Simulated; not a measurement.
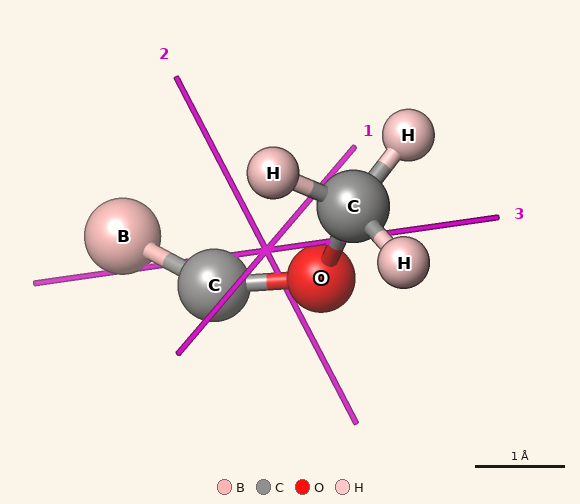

The three principal axes of inertia are drawn and numbered. Depth is shown by fading: the farther an atom, the more it takes the colour of the background. The computed structure is the end point of a PBE0-D4/def2-TZVP optimisation. No frequency run is at hand to confirm it as a minimum. Masses are those of the most abundant isotopes; constants are for the rigid equilibrium geometry.

Which line is the a axis (least moment of inertia), which b and which c?

Answer. a is line 3, b is line 2, c is line 1; the moments are 13.7, 94.0, 102 u Å².

Classify the rotor and give the rotational constants (cm⁻¹).

Answer. An asymmetric top (C1): A = 1.23, B = 0.179, C = 0.166 cm⁻¹. Ray's parameter κ is −0.97, close to the prolate limit.

Timing: a run of the PBE0-D4/def2-TZVP calculation behind this (7 atoms in its input) took 59 s of wall time on 2 threads of Intel Xeon at 2.5 GHz. The host was shared, so the time is rough. The program was a development build.
